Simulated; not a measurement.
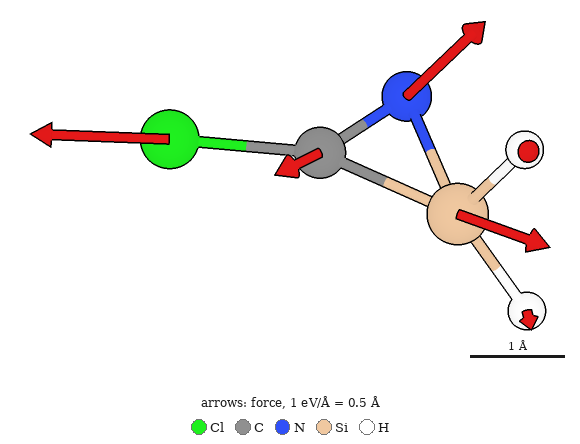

Starting geometry of CH2ClNSi (coarse preliminary run) with the computed forces as red arrows. Style: ball-and-stick. Shown from a free direction.

The start comes from a force field.

These are results of RKS PBE-D4/def2-SVP, not measurements. Set-up: force threshold 0.03 eV/Å; at most 200 steps.

Q: What follows when this structure is relaxed?

A: It isn't relaxed: the largest force vector, on the Cl atom, is 3.03 eV/Å. The final displacements follow the starting forces only in part (cosine between the two patterns 0.54). The atom that moves furthest after the best rigid fit is the Si atom (0.17 Å). Largest moves by element: Si 0.17 Å, H 0.13 Å, Cl 0.12 Å, N 0.12 Å, C 0.03 Å. Some distances before and after: C–Cl 1.629 → 1.730 Å, C–Si 1.738 → 1.803 Å, C–N 1.239 → 1.279 Å, N–Si 1.818 → 1.856 Å. Among the angles between lasting bonds that change: N–Si–H 107.4° → 117.3°, N–Si–H 108.1° → 117.3°, Cl–C–Si 155.6° → 157.6°. Over 3 accepted moves (5 points after the start) the energy falls by 37.6 kJ/mol. The largest force component goes from 2.8 to 0.019 eV/Å. The line search rejected the trial steps at points 2, 4 of the run, counted from 0.

A run of the calculation behind this (6 atoms in its input) took 7 s on 2 threads of Arm Neoverse V2. Launch command: `dft run in.yaml --threads 2 --pin off --events-out ev --progress --plain --max-ram 4352MiB`. The host was shared, so the time is rough. The program was a development build.
